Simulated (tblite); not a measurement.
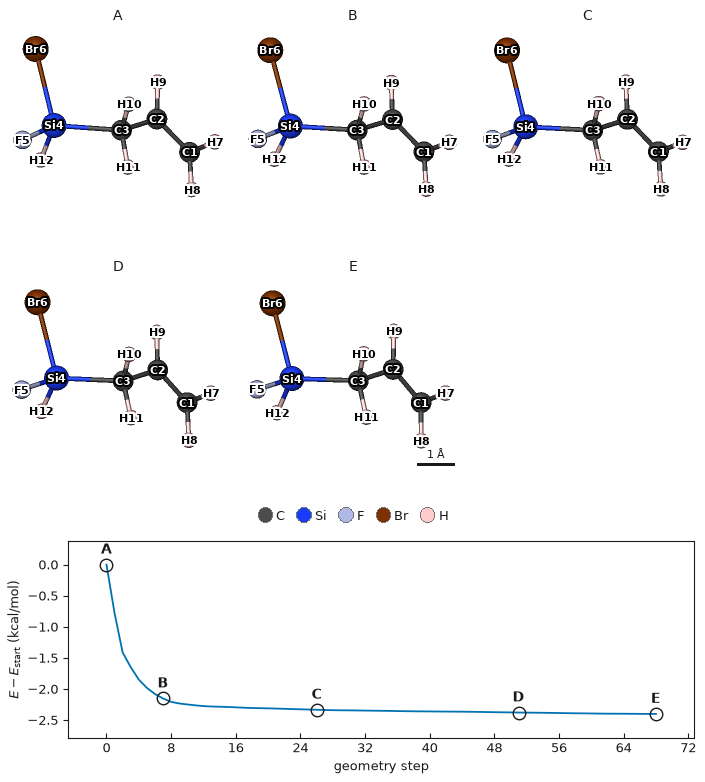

Frames of a relaxation of C$_{3}$H$_{6}$BrFSi, marked on the history of the run. Style: ball-and-stick. Shown at a tilt.

Method: tblite 0.8.0, GFN2-xTB geometry optimisation, gas phase. 

**What happens along the run?**

Over 68 geometry steps the energy falls by 2.40 kcal/mol. The largest move after the best rigid fit is that of H8, 0.18 Å. By element the largest moves are H 0.18 Å, Br 0.15 Å, F 0.11 Å, Si 0.11 Å, C 0.10 Å. Among the contacts that change: Si4–H12 1.484 → 1.444 Å, C1–C2 1.353 → 1.320 Å, C2–C3 1.507 → 1.494 Å, Si4–F5 1.619 → 1.606 Å. Bond angles that change, for instance: C3–Si4–H12 111.6° → 117.5°, F5–Si4–Br6 108.8° → 105.0°, C2–C3–Si4 115.2° → 111.6°. From step 0 to 7: F5 moves most (0.06 Å), energy −2.15 kcal/mol. From step 7 to 26: H11 moves most (0.06 Å), energy −0.18 kcal/mol. From step 26 to 51: H atoms move most (0.08 Å), energy −0.04 kcal/mol. From step 51 to 68: H8 moves most (0.09 Å), energy −0.02 kcal/mol.

```json
{"step": "0", "E − E(0), kcal/mol": "0.00"}
{"step": "1", "E − E(0), kcal/mol": "-0.78"}
{"step": "2", "E − E(0), kcal/mol": "-1.41"}
{"step": "3", "E − E(0), kcal/mol": "-1.65"}
{"step": "4", "E − E(0), kcal/mol": "-1.85"}
{"step": "5", "E − E(0), kcal/mol": "-1.98"}
{"step": "6", "E − E(0), kcal/mol": "-2.08"}
{"step": "7", "E − E(0), kcal/mol": "-2.15"}
{"step": "8", "E − E(0), kcal/mol": "-2.21"}
{"step": "9", "E − E(0), kcal/mol": "-2.23"}
{"step": "10", "E − E(0), kcal/mol": "-2.25"}
{"step": "13", "E − E(0), kcal/mol": "-2.28"}
{"step": "16", "E − E(0), kcal/mol": "-2.29"}
{"step": "19", "E − E(0), kcal/mol": "-2.31"}
{"step": "22", "E − E(0), kcal/mol": "-2.32"}
{"step": "25", "E − E(0), kcal/mol": "-2.33"}
{"step": "28", "E − E(0), kcal/mol": "-2.34"}
{"step": "31", "E − E(0), kcal/mol": "-2.34"}
{"step": "34", "E − E(0), kcal/mol": "-2.35"}
{"step": "37", "E − E(0), kcal/mol": "-2.36"}
{"step": "41", "E − E(0), kcal/mol": "-2.36"}
{"step": "44", "E − E(0), kcal/mol": "-2.36"}
{"step": "47", "E − E(0), kcal/mol": "-2.37"}
{"step": "50", "E − E(0), kcal/mol": "-2.38"}
{"step": "53", "E − E(0), kcal/mol": "-2.38"}
{"step": "56", "E − E(0), kcal/mol": "-2.39"}
{"step": "59", "E − E(0), kcal/mol": "-2.39"}
{"step": "62", "E − E(0), kcal/mol": "-2.40"}
{"step": "65", "E − E(0), kcal/mol": "-2.40"}
{"step": "68", "E − E(0), kcal/mol": "-2.40"}
```

Timing: the GFN2-xTB geometry optimisation behind this (12 atoms in its input) took 0.66 s of wall time on one thread of Arm Neoverse N1, with a peak memory of 0.18 GiB. The host was shared, so the time is rough.
